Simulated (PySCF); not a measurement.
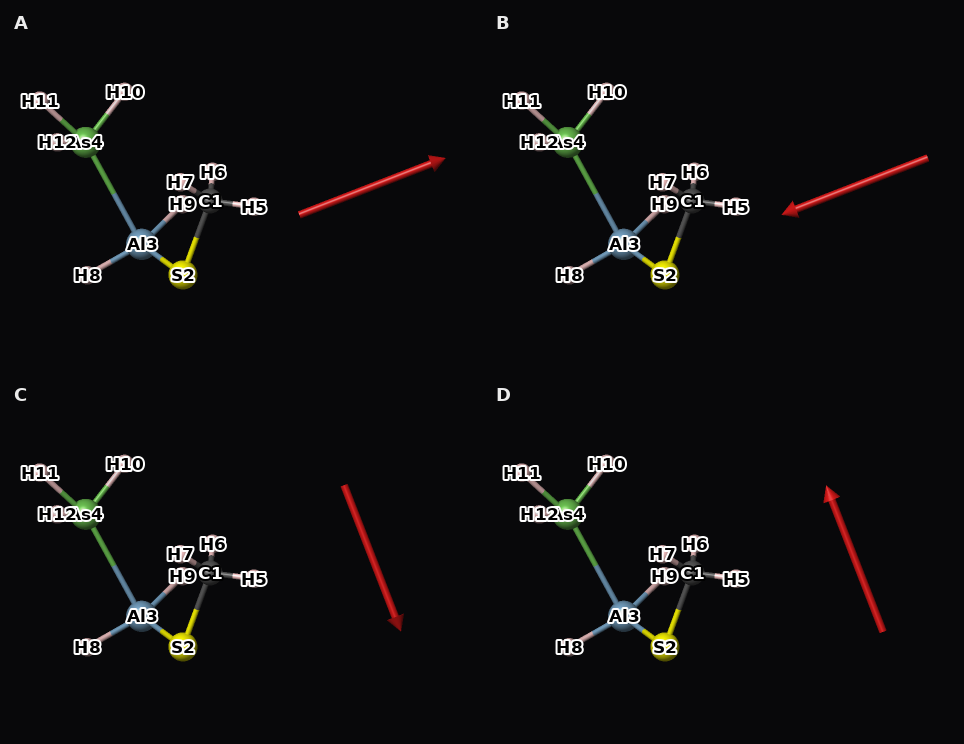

The same molecule four times, each with an arrow. Computed geometry: GFN2-xTB optimisation. No frequency run is at hand to confirm it as a minimum. Method: B3LYP/pcJ-1 (pcSseg-1 on As), gas phase (PySCF 2.14.0).

Question: Which arrow points along the dipole moment, from the negative to the positive end?

Answer: D. The dipole moment is 4.17 D; it points from the side of S2 to the side of H11 (the outermost atoms at the two ends).

The geometry is semi-empirical. Around Al, As such bond lengths and angles can be off by a tenth of an ångström or more and by several degrees, and values that hang on the shape move with them.

Timing: the PySCF run behind this (12 atoms in its input) needed 29 s of wall time on one thread (processor not recorded).
